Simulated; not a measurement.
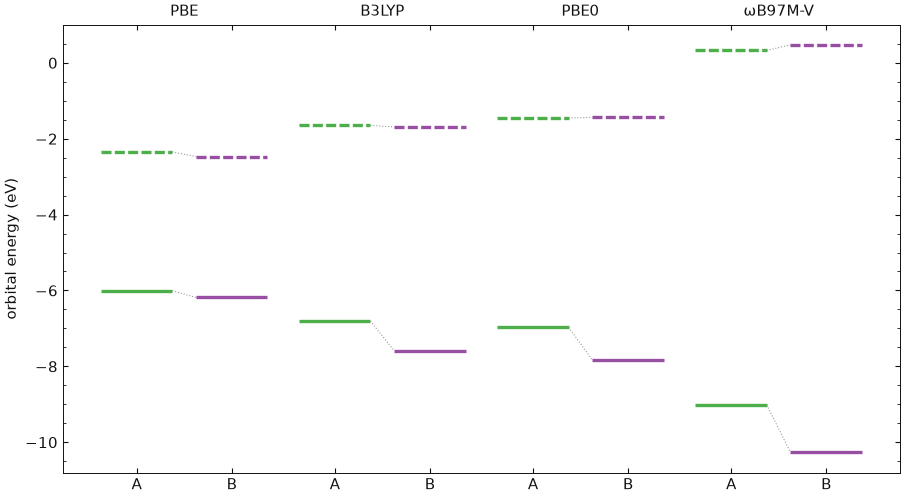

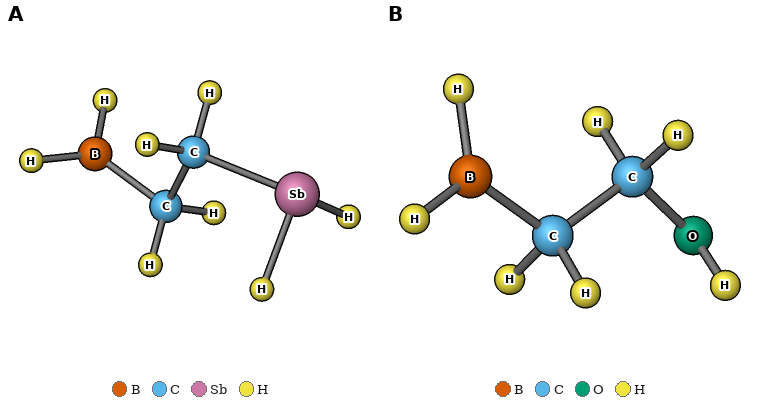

One change: A, C₂H₈BSb (SMILES BC[CH2][SbH2]), becomes B, C₂H₇BO (SMILES BCCO). SbH₂ on C is replaced by OH. HOMO (solid) and LUMO (dashed) computed in def2-TZVPP at PBE0-D4/def2-TZVP geometries, both minima by their frequencies, gas phase. Empty levels above zero depend strongly on the basis.

Question: What does the change do to HOMO and LUMO?

Answer: PBE: the HOMO falls by 0.18 eV, the LUMO falls by 0.12 eV, and the separation goes from 3.66 to 3.72 eV. B3LYP: the HOMO falls by 0.78 eV, the LUMO falls by 0.04 eV, and the separation goes from 5.16 to 5.90 eV. PBE0: the HOMO falls by 0.86 eV, the LUMO rises by 0.02 eV, and the separation goes from 5.52 to 6.39 eV. ωB97M-V: the HOMO falls by 1.25 eV, the LUMO rises by 0.14 eV, and the separation goes from 9.35 to 10.74 eV.

Question: Do the functionals agree on the effect?

Answer: Not on every direction; the HOMO shift lies between −1.25 and −0.18 eV and the LUMO shift between −0.12 and 0.14 eV, while the separations themselves differ by up to 7.0 eV between functionals.

Known limits of this run: core potentials past krypton; spin-orbit coupling is left out, and with Sb it can shift these values; one conformer of each flexible molecule.
